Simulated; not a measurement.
# Mg/ZnO/ZrB₂, plane by plane

A film of ZnO between Mg and ZrB₂, with empty space beyond the electrodes. The picture shows the structure after relaxing the atoms with PBE.

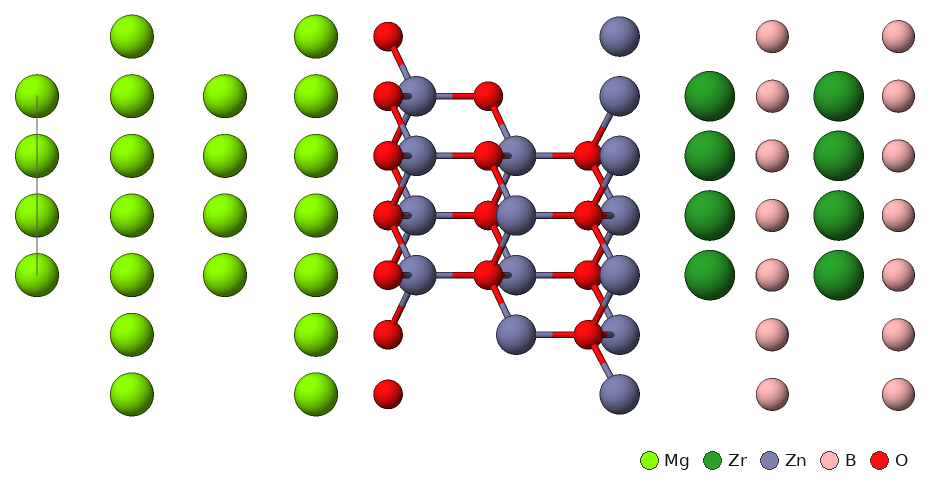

ZnO has the zinc-blende structure here. Left to right the picture shows four planes of Mg, six planes that each hold Zn or O, and four planes of ZrB₂. From its first to its last plane the ZnO film measures 6.28 Å. Next to it the electrodes' nearest planes stand 1.95 Å away on the left and 2.44 Å on the right. To share one net in the plane, the materials are stretched (+) or compressed (−) along the interface: Mg by +1.3 %, ZnO by −1.3 % and ZrB₂ by +1.6 %.

| plane | atoms | distance to the next (Å) |
| --- | --- | --- |
| 1 | 1 Mg | 2.57 |
| 2 | 1 Mg | 2.52 |
| 3 | 1 Mg | 2.47 |
| 4 | 1 Mg | 1.95 |
| 5 | 1 O | 0.77 |
| 6 | 1 Zn | 1.95 |
| 7 | 1 O | 0.76 |
| 8 | 1 Zn | 1.95 |
| 9 | 1 O | 0.85 |
| 10 | 1 Zn | 2.44 |
| 11 | 1 Zr | 1.69 |
| 12 | 2 B | 1.80 |
| 13 | 1 Zr | 1.62 |
| 14 | 2 B |  |

Measured cost: 38 s on 4 threads of Arm Neoverse V2, shared host (relaxation of atoms, PBE, Mg4Zr2Zn3B4O3, 16 atoms, k-mesh 8×8×1, cutoff 420 eV).
